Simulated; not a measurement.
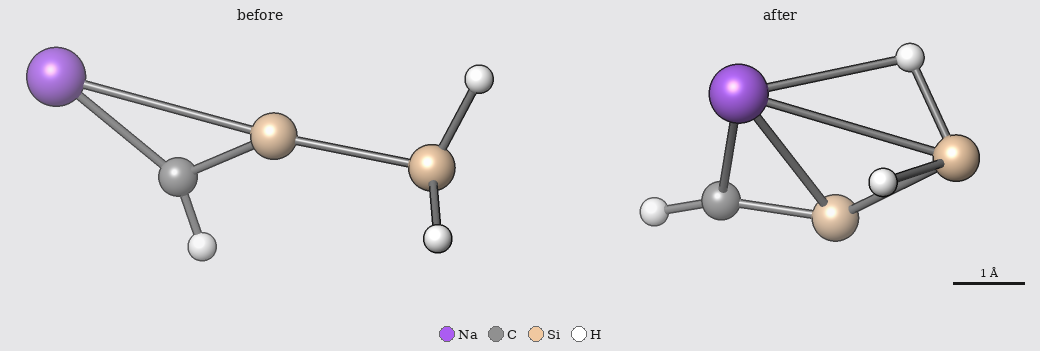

The structure of CH3NaSi2 before (left) and after (right) a relaxation, at one scale.

A ball-and-stick model, seen at a tilt.



These are results of an electronic-structure code, RKS PBE-D4/def2-SVP, not measurements.

Input
```yaml
crystal:
  periodic: [false, false, false]
  atoms:
    - {symbol: Na, position_ang: [0.759124, -3.524963, 2.036066]}
    - {symbol: C, position_ang: [0.137186, -2.409936, 0.204508]}
    - {symbol: Si, position_ang: [0.175362, -0.754477, 0.461213]}
    - {symbol: Si, position_ang: [-0.206385, 1.326757, -0.519871]}
    - {symbol: H, position_ang: [0.925474, 1.694493, -1.411793]}
    - {symbol: H, position_ang: [-0.324646, 2.365470, 0.538601]}
    - {symbol: H, position_ang: [0.009605, -2.403885, -0.847769]}
basis:
  gaussian: {orbitals: def2-SVP}
hamiltonian: {xc: pbe, dispersion: d4}
relax: {f_tol: 0.03, max_steps: 250}
```

Command:
```bash
dft run in.yaml --threads 2 --pin off --events-out ev --progress --plain --max-ram 4352MiB
```

> What changed between the two?

The energy falls by 25.8 kcal/mol in 24 accepted moves (25 points after the start). Largest force component: 2.2 eV/Å at the start, 0.015 eV/Å at the end. The line search rejected the trial step at point 24 of the run, counted from 0. Na1 moves most after the best rigid fit: 2.78 Å. By element the largest moves are Na 2.78 Å, Si 1.51 Å, H 1.36 Å, C 0.55 Å. Some distances before and after: Na1–H6 6.174 → 2.497 Å, Na1–H5 6.258 → 2.586 Å, Na1–Si4 5.568 → 3.204 Å, Na1–Si3 3.240 → 2.802 Å. Among the angles between lasting bonds that change: Na1–Si3–Si4 175.6° → 74.7°, Si3–C2–H7 98.6° → 155.2°, Na1–C2–Si3 111.2° → 80.4°. Cost: 40 s on 2 threads of Arm Neoverse V1 (shared host).
